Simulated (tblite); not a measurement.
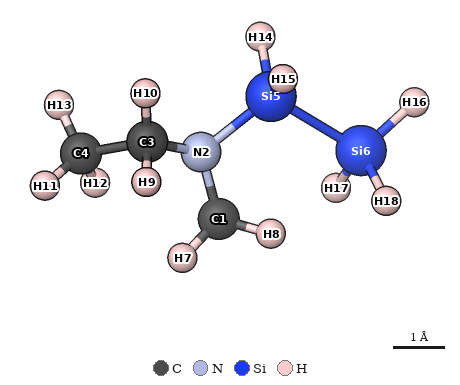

Starting structure of C3H12NSi2 (multiplicity 2). The picture is a ball-and-stick view, seen at a tilt.

Theory: GFN2-xTB geometry optimisation, gas phase (tblite).

```xyz
18

C     0.1993   -0.4254   -1.2895
N    -0.2990    0.1103   -0.0814
C    -1.4914   -0.4200    0.4601
C    -2.6594    0.1299   -0.3585
Si    0.9507    0.4953    1.1307
Si    2.9110    0.4164    0.0341
H    -0.5015   -1.1182   -1.8002
H     1.1922   -0.9087   -1.1936
H    -1.5661   -1.5508    0.3074
H    -1.6759   -0.2622    1.5248
H    -3.3953   -0.6470   -0.6402
H    -2.2125    0.4864   -1.3075
H    -3.1129    1.0181    0.1356
H     0.7759    1.9050    1.5326
H     0.9576   -0.4195    2.2528
H     3.9324    1.2363    0.7133
H     2.6462    0.9463   -1.3158
H     3.3400   -0.9860   -0.1160
```

**Predict the outcome.**

The largest move after the best rigid fit is that of H11, 1.04 Å. By element the largest moves are H 1.04 Å, N 0.49 Å, Si 0.42 Å, C 0.40 Å. Near-neighbour distances that change, for instance: Si5–Si6 2.248 → 2.304 Å, C3–H9 1.144 → 1.096 Å, C1–N2 1.412 → 1.369 Å, N2–Si5 1.783 → 1.743 Å. Bond angles that change, for instance: N2–Si5–H15 113.2° → 102.5°, H7–C1–H8 109.5° → 119.9°, N2–C3–H10 117.5° → 108.5°. Among other motions, groups turn about Si5–Si6 by about 40°, C3–C4 by about 35°. After 168 geometry steps the energy has fallen by 103.5 kJ/mol. The run took 1.3 s on 1 thread of Arm Neoverse V1 (shared host).

Final geometry:

```xyz
18

C     0.0802   -0.5928   -1.4624
N    -0.1762   -0.3579   -0.1382
C    -1.4687   -0.7971    0.3299
C    -2.5745    0.1879   -0.0399
Si    0.7994    0.7277    0.8137
Si    3.0031    0.3785    0.2379
H    -0.4698   -1.3652   -1.9655
H     1.0104   -0.2488   -1.8680
H    -1.6903   -1.7756   -0.1102
H    -1.4248   -0.9086    1.4153
H    -3.5416   -0.1899    0.2824
H    -2.5911    0.3318   -1.1177
H    -2.3930    1.1485    0.4358
H     0.3900    2.1407    0.6292
H     0.3876    0.4023    2.1879
H     3.8754    0.8612    1.3130
H     3.4273    1.0930   -0.9720
H     3.3478   -1.0293    0.0177
```

The end point in the same view:

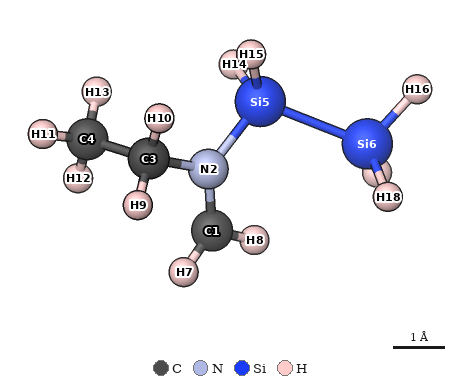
